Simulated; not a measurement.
Geometry relaxation, with input and output: CH5Ga

CH5Ga, computed with RKS PBE-D4/def2-SVP.

The input holds or restrains some coordinates. It belongs to a series of runs on one base structure; here: pulled along the bonds that form and break, towards end B.

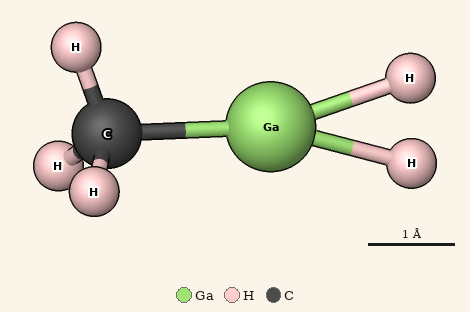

**Figure 1.** The structure as given in the input (ball-and-stick view, seen at a tilt). Sticks mark near contacts.

### The input
```yaml
crystal:
  periodic: [false, false, false]
  atoms:
    - { symbol: Ga, position_ang: [0.0, 0.0, 0.0] }
    - { symbol: H, position_ang: [1.2166, 0.0, 1.2856] }
    - { symbol: H, position_ang: [1.7216, 0.0, 0.4109] }
    - { symbol: C, position_ang: [-1.7147, 0.0, -0.99] }
    - { symbol: H, position_ang: [-2.2748, -0.9305, -0.7608] }
    - { symbol: H, position_ang: [-2.3188, 0.8797, -0.6846] }
    - { symbol: H, position_ang: [-1.513, 0.0508, -2.0803] }
basis:
  gaussian: { orbitals: def2-SVP }
hamiltonian:
  xc: pbe
  dispersion: d4
relax:
  f_tol: 0.15
  max_steps: 25
  restrain:
    - { distance: [1, 2], at: 0.66, k: 30.0 }
    - { distance: [0, 1], at: 2.77, k: 30.0 }
    - { distance: [0, 2], at: 2.77, k: 30.0 }
```

Run as:
```bash
dft run input.yaml --threads 1 --pin off --max-ram 2048MiB --backend cpu --events-out ev --progress --plain --runs-dir out
```

### Output
```
The last accepted step is kept in [file] (removed where the run ends without a failure and the disk answers)
Engine: dft, aarch64-unknown-linux-gnu
Functional definition: PBE
  parameter kappa = 0.804
  parameter beta = 0.06672455060314922
  exchange = pbe_x(kappa = kappa, mu = beta*pi^2/3)
  correlation = pbe_c(beta = beta)
803 factors; their error is unknown
mean field evaluation 1: about -53462.7853 eV, gradient 6.5e1 eV
mean field evaluation 2: about -53407.4512 eV, gradient 1.3e2 eV
mean field evaluation 4: about -53472.9469 eV, gradient 1.7e1 eV
mean field evaluation 8: about -53474.5593 eV, gradient 1.1e0 eV
mean field evaluation 16: about -53474.5306 eV, gradient 3.6e-3 eV
mean field -53474.53057664 eV, -1965.1527523528 hartree, gradient 7.1e-5 eV, S^2 0.000000; 1 other end points of the search recorded, 0 dependent functions left out
the calculation of the forces begins
reference -53474.53061159 eV, -1965.1527536372 hartree; 21, 21 occupied and 50, 50 virtual orbitals, 803 factors
relax step   1: F+E_penalty+E_count = -53474.61585509 eV  Δ(F+E_penalty+E_count) = +0.000e0 eV  max|allowed force component| = 3.084e0 eV/Å  E_restraint = 31.83908563 eV  max|allowed force component, restraints' pulls added| = 4.765e1 eV/Å  Δτ_max = 0.0000 Å  (50 SCF iters, accepted)
  distance H 1 - H 2 = 1.0100 Å
  distance Ga 0 - H 1 = 1.7700 Å
  distance Ga 0 - H 2 = 1.7700 Å
these checks for a lower state are left out or cut short: starts, cluster_reference, orbital_swaps, neighbouring_geometries, increment
803 factors; their error is unknown
mean field evaluation 32: about -53473.2514 eV, gradient 1.6e-3 eV
mean field -53473.25143590 eV, -1965.1057447978 hartree, gradient 1.5e-5 eV, S^2 0.000000; 0 other end points of the search recorded, 0 dependent functions left out
[... from here on the field's lines of each further geometry are left out, up to the last ...]
relax step   2: F+E_penalty+E_count = -53473.36463320 eV  Δ(F+E_penalty+E_count) = +1.251e0 eV  max|allowed force component| = 6.082e0 eV/Å  E_restraint = 16.98964250 eV  max|allowed force component, restraints' pulls added| = 2.997e1 eV/Å  Δτ_max = 0.1917 Å  (45 SCF iters, accepted)
relax step   3: F+E_penalty+E_count = -53475.20974888 eV  Δ(F+E_penalty+E_count) = -1.845e0 eV  max|allowed force component| = 6.873e0 eV/Å  E_restraint = 5.52375706 eV  max|allowed force component, restraints' pulls added| = 1.475e1 eV/Å  Δτ_max = 0.1950 Å  (39 SCF iters, accepted)
relax step   4: F+E_penalty+E_count = -53475.41757570 eV  Δ(F+E_penalty+E_count) = -2.078e-1 eV  max|allowed force component| = 8.475e0 eV/Å  E_restraint = 0.50006648 eV  max|allowed force component, restraints' pulls added| = 6.857e0 eV/Å  Δτ_max = 0.1967 Å  (24 SCF iters, accepted)
relax step   5: F+E_penalty+E_count = -53476.94499019 eV  Δ(F+E_penalty+E_count) = -1.527e0 eV  max|allowed force component| = 3.298e0 eV/Å  E_restraint = 0.07254692 eV  max|allowed force component, restraints' pulls added| = 2.974e0 eV/Å  Δτ_max = 0.1925 Å  (27 SCF iters, accepted)
relax step   6: F+E_penalty+E_count = -53477.54416140 eV  Δ(F+E_penalty+E_count) = -5.992e-1 eV  max|allowed force component| = 1.242e0 eV/Å  E_restraint = 0.09553473 eV  max|allowed force component, restraints' pulls added| = 1.913e0 eV/Å  Δτ_max = 0.1772 Å  (26 SCF iters, accepted)
relax step   7: F+E_penalty+E_count = -53477.62760179 eV  Δ(F+E_penalty+E_count) = -8.344e-2 eV  max|allowed force component| = 1.531e0 eV/Å  E_restraint = 0.06988888 eV  max|allowed force component, restraints' pulls added| = 4.027e-1 eV/Å  Δτ_max = 0.2000 Å  (27 SCF iters, accepted)
relax step   8: F+E_penalty+E_count = -53477.64524754 eV  Δ(F+E_penalty+E_count) = -1.765e-2 eV  max|allowed force component| = 1.627e0 eV/Å  E_restraint = 0.06221600 eV  max|allowed force component, restraints' pulls added| = 2.343e-1 eV/Å  Δτ_max = 0.1355 Å  (27 SCF iters, accepted)
relax step   9: F+E_penalty+E_count = -53477.68279484 eV  Δ(F+E_penalty+E_count) = -3.755e-2 eV  max|allowed force component| = 1.582e0 eV/Å  E_restraint = 0.06118549 eV  max|allowed force component, restraints' pulls added| = 2.816e-1 eV/Å  Δτ_max = 0.2000 Å  (27 SCF iters, accepted)
relax step  10: F+E_penalty+E_count = -53477.74103240 eV  Δ(F+E_penalty+E_count) = -5.824e-2 eV  max|allowed force component| = 1.326e0 eV/Å  E_restraint = 0.08867364 eV  max|allowed force component, restraints' pulls added| = 8.949e-1 eV/Å  Δτ_max = 0.1951 Å  (28 SCF iters, accepted)
relax step  11: F+E_penalty+E_count = -53477.79402907 eV  Δ(F+E_penalty+E_count) = -5.300e-2 eV  max|allowed force component| = 1.350e0 eV/Å  E_restraint = 0.07795758 eV  max|allowed force component, restraints' pulls added| = 6.900e-1 eV/Å  Δτ_max = 0.1994 Å  (26 SCF iters, accepted)
relax step  12: F+E_penalty+E_count = -53477.84646508 eV  Δ(F+E_penalty+E_count) = -5.244e-2 eV  max|allowed force component| = 1.498e0 eV/Å  E_restraint = 0.06607988 eV  max|allowed force component, restraints' pulls added| = 3.210e-1 eV/Å  Δτ_max = 0.1997 Å  (26 SCF iters, accepted)
relax step  13: F+E_penalty+E_count = -53477.88959122 eV  Δ(F+E_penalty+E_count) = -4.313e-2 eV  max|allowed force component| = 1.635e0 eV/Å  E_restraint = 0.06362805 eV  max|allowed force component, restraints' pulls added| = 2.295e-1 eV/Å  Δτ_max = 0.1996 Å  (26 SCF iters, accepted)
relax step  14: F+E_penalty+E_count = -53477.92191859 eV  Δ(F+E_penalty+E_count) = -3.233e-2 eV  max|allowed force component| = 1.723e0 eV/Å  E_restraint = 0.06222057 eV  max|allowed force component, restraints' pulls added| = 1.739e-1 eV/Å  Δτ_max = 0.1925 Å  (25 SCF iters, accepted)
relax step  15: F+E_penalty+E_count = -53477.94594027 eV  Δ(F+E_penalty+E_count) = -2.402e-2 eV  max|allowed force component| = 1.699e0 eV/Å  E_restraint = 0.06752806 eV  max|allowed force component, restraints' pulls added| = 5.175e-1 eV/Å  Δτ_max = 0.1946 Å  (26 SCF iters, accepted)
relax step  16: F+E_penalty+E_count = -53477.94729124 eV  Δ(F+E_penalty+E_count) = -1.351e-3 eV  max|allowed force component| = 1.754e0 eV/Å  E_restraint = 0.06435703 eV  max|allowed force component, restraints' pulls added| = 4.387e-1 eV/Å  Δτ_max = 0.1496 Å  (26 SCF iters, accepted)
the calculation of the forces begins
reference -53477.84592036 eV, -1965.2745889873 hartree; 21, 21 occupied and 50, 50 virtual orbitals, 803 factors
relax step  17: F+E_penalty+E_count = -53477.94735752 eV  Δ(F+E_penalty+E_count) = -6.628e-5 eV  max|allowed force component| = 1.818e0 eV/Å  E_restraint = 0.06035325 eV  max|allowed force component, restraints' pulls added| = 1.193e-1 eV/Å  Δτ_max = 0.0389 Å  (26 SCF iters, accepted)
  distance H 1 - H 2 = 0.7233 Å
  distance Ga 0 - H 1 = 2.7724 Å
  distance Ga 0 - H 2 = 2.7722 Å
803 factors; their error is unknown
mean field evaluation 160: about -53477.8459 eV, gradient 1.0e-1 eV
```

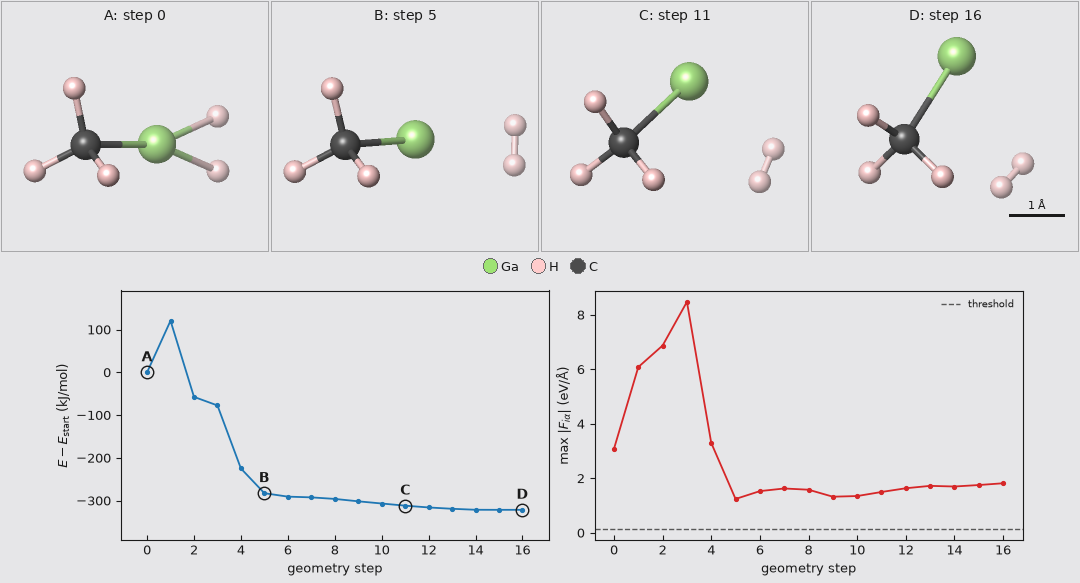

**Figure 2.** Frames of the restrained relaxation (ball-and-stick view, seen at a tilt) above the curves, on which the letters mark them (the first geometry is step 0 here and step 1 in the log).

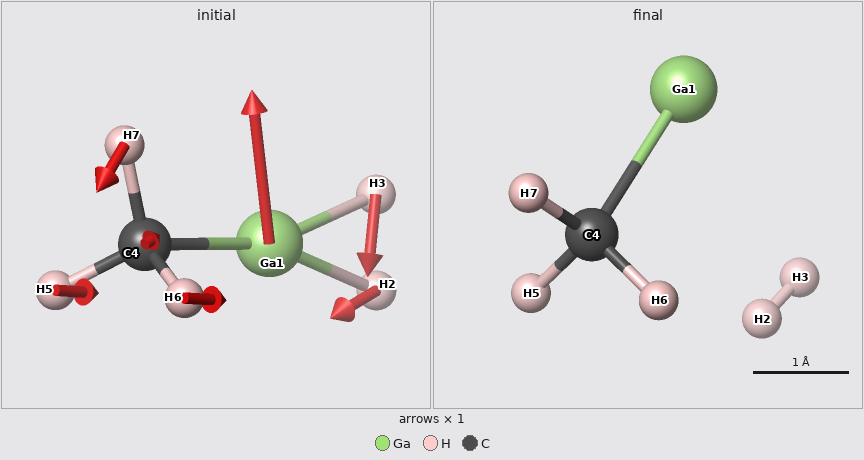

**Figure 3.** Before (left) and after (right) the restrained relaxation, at one scale (ball-and-stick view, seen at a tilt). The red arrows give the displacements, at true length. The energy falls by 321.4 kJ/mol in 16 geometry steps. The largest force component goes from 3.1 to 1.8 eV/Å. The largest move after the best rigid fit is that of Ga1, 1.66 Å. By element the largest moves are Ga 1.66 Å, H 0.88 Å, C 0.25 Å. Among the contacts that change: Ga1–H2 1.770 → 2.772 Å, H2–H3 1.010 → 0.723 Å, Ga1–C4 1.980 → 2.067 Å, C4–H7 1.110 → 1.118 Å. New bonds form: H2–H3 (1.01 → 0.72 Å). Bonds break: Ga1–H2 (1.77 → 2.77 Å), Ga1–H3 (1.77 → 2.77 Å). Among the angles that change: Ga1–C4–H5 109.5° → 112.8°, H5–C4–H6 109.4° → 107.4°. (Atoms are counted from 1 in the order of the input.)

```
mean field -53477.84588894 eV, -1965.2745878325 hartree, gradient 1.7e-5 eV, S^2 0.000000; 1 other end points of the search recorded, 0 dependent functions left out
the calculation of the forces begins
reference -53477.84592036 eV, -1965.2745889872 hartree; 21, 21 occupied and 50, 50 virtual orbitals, 803 factors
Total energy: -53477.94738895 eV, -1965.2783178891 hartree
Atom 0 at     0.448424     0.096963    -1.637748 Å, force    -0.042501     0.000188    -0.015801 eV/Å
Atom 1 at     0.541613    -0.041901     1.129633 Å, force    -1.802990    -0.069655     0.329456 eV/Å
Atom 2 at     1.254852    -0.014975     1.012175 Å, force     1.818456     0.067898    -0.285099 eV/Å
Atom 3 at    -1.488690     0.003500    -0.923113 Å, force    -0.075796     0.009874    -0.100360 eV/Å
Atom 4 at    -1.693141    -0.930748    -0.352652 Å, force     0.007215     0.010786    -0.014939 eV/Å
Atom 5 at    -1.747539     0.861111    -0.261143 Å, force     0.011607    -0.015908    -0.021667 eV/Å
Atom 6 at    -2.198619     0.026049    -1.786351 Å, force     0.084009    -0.003183     0.108410 eV/Å
Dipole moment:    -0.085773    -0.008213     0.111696 e Å
```

### Trajectory as extended XYZ (Å, eV, eV/Å), 17 frames, from step=1 to step=17
```
7
Properties=species:S:1:pos:R:3:forces:R:3 step=1 energy=-53474.61585
Ga    0.0000    0.0000    0.0000    2.1554  -0.0162   1.2832
H     1.2166    0.0000    1.2856   -2.6167  -0.0002   1.6674
H     1.7216    0.0000    0.4109    0.0752   0.0000  -3.0844
C    -1.7147    0.0000   -0.9900    0.0771   0.0552  -0.3516
H    -2.2748   -0.9305   -0.7608    0.1526   0.0901   0.1582
H    -2.3188    0.8797   -0.6846    0.1424  -0.1101   0.1469
H    -1.5130    0.0508   -2.0803    0.0141  -0.0189   0.1805
7
Properties=species:S:1:pos:R:3:forces:R:3 step=2 energy=-53473.36463
Ga   -0.1661   -0.0001   -0.0957    6.0823  -0.0283   2.8587
H     1.3130    0.0000    1.3312   -2.0691  -0.0019   0.5712
H     1.8090    0.0000    0.4717   -1.1425   0.0013  -1.9930
C    -1.7317    0.0002   -1.0015   -2.4715   0.0682  -1.5301
H    -2.2750   -0.9310   -0.7600   -0.1165   0.0003   0.0814
H    -2.3192    0.8801   -0.6837   -0.1533  -0.0249   0.0671
H    -1.5132    0.0508   -2.0813   -0.1294  -0.0147  -0.0553
7
Properties=species:S:1:pos:R:3:forces:R:3 step=3 energy=-53475.20975
Ga   -0.3279   -0.0006   -0.2045    6.5768  -0.0142   3.6109
H     1.4630    0.0000    1.3584    2.5791   0.0014  -1.9110
H     1.8982    0.0001    0.5916   -0.4132   0.0007   3.2213
C    -1.7845    0.0010   -1.0312   -6.8726  -0.0232  -3.7223
H    -2.2838   -0.9345   -0.7606   -0.7202  -0.3869  -0.2012
H    -2.3289    0.8833   -0.6843   -0.7577   0.3936  -0.1651
H    -1.5192    0.0508   -2.0886   -0.3923   0.0286  -0.8326
7
Properties=species:S:1:pos:R:3:forces:R:3 step=4 energy=-53475.41758
Ga   -0.4384   -0.0009   -0.2696    8.4753  -0.0110   4.7415
H     1.6509    0.0001    1.3475   -1.4794   0.0005   3.7769
H     1.9911    0.0001    0.7650    2.5471   0.0005  -3.1414
C    -1.8827    0.0006   -1.0844   -6.8572  -0.0047  -3.8801
H    -2.3111   -0.9469   -0.7706   -1.0314  -0.5590  -0.2619
H    -2.3567    0.8954   -0.6932   -1.0657   0.5432  -0.2120
H    -1.5361    0.0516   -2.1139   -0.5886   0.0305  -1.0230
7
Properties=species:S:1:pos:R:3:forces:R:3 step=5 energy=-53476.94499
Ga   -0.3720   -0.0015   -0.2436    3.2978  -0.0063   1.7925
H     1.8003    0.0002    1.4684   -0.2481   0.0003   1.3494
H     2.1687    0.0003    0.8394    1.0339   0.0007  -0.8733
C    -1.9552    0.0006   -1.1256   -2.2282  -0.0026  -1.2327
H    -2.4178   -0.9516   -0.8280   -0.6543  -0.1527  -0.2807
H    -2.4634    0.9002   -0.7500   -0.6641   0.1507  -0.2677
H    -1.6437    0.0518   -2.1799   -0.5369   0.0098  -0.4876
7
Properties=species:S:1:pos:R:3:forces:R:3 step=6 energy=-53477.54416
Ga   -0.2338    0.0014   -0.2397    0.6869   0.0025   0.2196
H     1.9105   -0.0014    1.5559   -0.2846  -0.0023   1.2422
H     2.2991   -0.0002    0.9358    0.9519   0.0016  -0.7950
C    -1.9669    0.0010   -1.1338   -0.8292   0.0056  -0.6251
H    -2.5183   -0.9335   -0.8858   -0.1613   0.0620  -0.1050
H    -2.5638    0.8826   -0.8099   -0.1562  -0.0599  -0.1121
H    -1.8098    0.0502   -2.2418   -0.2075  -0.0095   0.1754
7
Properties=species:S:1:pos:R:3:forces:R:3 step=7 energy=-53477.62760
Ga   -0.0700    0.0223   -0.3525   -0.5223   0.0171  -0.5423
H     1.9145   -0.0069    1.6078   -0.6395  -0.0048   1.5306
H     2.3491   -0.0074    1.0296    1.1969  -0.0057  -1.0445
C    -1.9761    0.0017   -1.1454    0.0817   0.0035   0.0155
H    -2.5423   -0.9111   -0.8874   -0.1152  -0.2795   0.1374
H    -2.5957    0.8565   -0.8195   -0.1242   0.2575   0.1614
H    -1.9626    0.0449   -2.2518    0.1227   0.0118  -0.2580
7
Properties=species:S:1:pos:R:3:forces:R:3 step=8 energy=-53477.64525
Ga   -0.0067    0.0270   -0.4721   -0.5110   0.0173  -0.6076
H     1.8509   -0.0081    1.6074   -0.8640  -0.0067   1.6270
H     2.3186   -0.0083    1.0602    1.3363  -0.0053  -1.1224
C    -1.9696    0.0014   -1.1412    0.0355  -0.0058   0.0804
H    -2.5165   -0.9201   -0.8457   -0.0180  -0.0747   0.0351
H    -2.5681    0.8632   -0.7743   -0.0195   0.0712   0.0417
H    -1.9916    0.0450   -2.2534    0.0407   0.0039  -0.0542
7
Properties=species:S:1:pos:R:3:forces:R:3 step=9 energy=-53477.68280
Ga    0.0787    0.0468   -0.6519   -0.3858   0.0224  -0.6010
H     1.7359   -0.0051    1.5917   -1.0885   0.0300   1.5821
H     2.2498   -0.0218    1.0887    1.4172  -0.0474  -1.0927
C    -1.9428    0.0006   -1.1156   -0.0299  -0.0070   0.0343
H    -2.4638   -0.9290   -0.7861    0.0424   0.0494  -0.0126
H    -2.5210    0.8661   -0.7147    0.0457  -0.0439  -0.0163
H    -2.0199    0.0423   -2.2312   -0.0011  -0.0034   0.1062
7
Properties=species:S:1:pos:R:3:forces:R:3 step=10 energy=-53477.74103
Ga    0.1551    0.0621   -0.8307   -0.3077   0.0180  -0.5069
H     1.6085   -0.0049    1.5644   -1.1410   0.0421   1.3257
H     2.1699   -0.0295    1.1078    1.3248  -0.0597  -0.9110
C    -1.9070   -0.0007   -1.0801   -0.0045   0.0018  -0.0608
H    -2.4071   -0.9350   -0.7295    0.0751   0.0923  -0.0107
H    -2.4663    0.8673   -0.6564    0.0788  -0.0852  -0.0168
H    -2.0361    0.0407   -2.1946   -0.0254  -0.0092   0.1806
7
Properties=species:S:1:pos:R:3:forces:R:3 step=11 energy=-53477.79403
Ga    0.2346    0.0702   -1.0134   -0.1351   0.0223  -0.4980
H     1.4162   -0.0181    1.5142   -1.2689  -0.0028   1.1333
H     2.0270   -0.0232    1.1218    1.3496  -0.0141  -0.7753
C    -1.8327    0.0015   -1.0757   -0.1528   0.0044  -0.2194
H    -2.2644   -0.9295   -0.6384    0.0370   0.0441  -0.0515
H    -2.3244    0.8623   -0.5639    0.0403  -0.0380  -0.0546
H    -2.1394    0.0368   -2.1638    0.1299  -0.0158   0.4655
7
Properties=species:S:1:pos:R:3:forces:R:3 step=12 energy=-53477.84647
Ga    0.2992    0.0848   -1.1818   -0.0846   0.0143  -0.3439
H     1.2305   -0.0169    1.4408   -1.4981   0.0213   1.0156
H     1.8713   -0.0320    1.1033    1.4919  -0.0349  -0.7628
C    -1.7631    0.0012   -1.0266   -0.0363   0.0024  -0.1141
H    -2.1631   -0.9332   -0.5716    0.0399   0.0256   0.0038
H    -2.2271    0.8637   -0.4965    0.0395  -0.0227   0.0011
H    -2.1309    0.0324   -2.0868    0.0476  -0.0060   0.2004
7
Properties=species:S:1:pos:R:3:forces:R:3 step=13 energy=-53477.88959
Ga    0.3468    0.0895   -1.3247   -0.0363   0.0090  -0.2309
H     1.0459   -0.0198    1.3651   -1.6353   0.0161   0.8425
H     1.7133   -0.0316    1.0846    1.5896  -0.0257  -0.6772
C    -1.6930    0.0016   -0.9954    0.0198   0.0060  -0.0683
H    -2.0421   -0.9355   -0.5059    0.0226   0.0332  -0.0027
H    -2.1059    0.8641   -0.4250    0.0249  -0.0326  -0.0063
H    -2.1482    0.0317   -2.0180    0.0148  -0.0060   0.1428
7
Properties=species:S:1:pos:R:3:forces:R:3 step=14 energy=-53477.92192
Ga    0.3898    0.0931   -1.4457   -0.0533   0.0039  -0.1253
H     0.8707   -0.0268    1.2855   -1.7232  -0.0084   0.6535
H     1.5599   -0.0272    1.0633    1.6704   0.0022  -0.5568
C    -1.6221    0.0024   -0.9664    0.0435   0.0106  -0.0596
H    -1.9272   -0.9343   -0.4486    0.0251   0.0165   0.0073
H    -1.9902    0.8632   -0.3641    0.0302  -0.0209   0.0024
H    -2.1640    0.0296   -1.9431    0.0072  -0.0039   0.0785
7
Properties=species:S:1:pos:R:3:forces:R:3 step=15 energy=-53477.94594
Ga    0.4279    0.0970   -1.5602   -0.1100  -0.0024  -0.0216
H     0.6938   -0.0339    1.2047   -1.6994  -0.0316   0.4481
H     1.4004   -0.0230    1.0391    1.6700   0.0284  -0.4001
C    -1.5511    0.0031   -0.9408    0.0162   0.0145  -0.1066
H    -1.8054   -0.9328   -0.3929    0.0298   0.0309  -0.0183
H    -1.8660    0.8626   -0.3053    0.0371  -0.0354  -0.0272
H    -2.1827    0.0270   -1.8638    0.0563  -0.0045   0.1256
7
Properties=species:S:1:pos:R:3:forces:R:3 step=16 energy=-53477.94729
Ga    0.4272    0.0978   -1.6211    0.0749   0.0043  -0.0377
H     0.5608   -0.0378    1.1363   -1.7429  -0.0457   0.3544
H     1.2735   -0.0203    1.0057    1.7536   0.0438  -0.3091
C    -1.5025    0.0030   -0.9149    0.0779   0.0155  -0.0980
H    -1.7085   -0.9330   -0.3524   -0.0507  -0.0184   0.0000
H    -1.7664    0.8644   -0.2637   -0.0478   0.0071  -0.0043
H    -2.1672    0.0258   -1.8092   -0.0650  -0.0066   0.0947
7
Properties=species:S:1:pos:R:3:forces:R:3 step=17 energy=-53477.94736
Ga    0.4484    0.0970   -1.6377   -0.0425   0.0002  -0.0158
H     0.5416   -0.0419    1.1296   -1.8030  -0.0697   0.3295
H     1.2549   -0.0150    1.0122    1.8185   0.0679  -0.2851
C    -1.4887    0.0035   -0.9231   -0.0758   0.0099  -0.1004
H    -1.6931   -0.9307   -0.3527    0.0072   0.0108  -0.0149
H    -1.7475    0.8611   -0.2611    0.0116  -0.0159  -0.0217
H    -2.1986    0.0260   -1.7864    0.0840  -0.0032   0.1084
```

### Key numbers

```tsv
quantity	value
outcome	converged under the restraints of the input
total energy	−53477.9474 eV
mean-field energy	−53477.8459 eV
largest force (length of the vector) at the end, held atoms and coordinates included	1.842 eV/Å
hardware	1 thread of Arm Neoverse V1, 24 GiB of memory available, shared host
wall time	30 s
peak memory	0.12 GiB
```
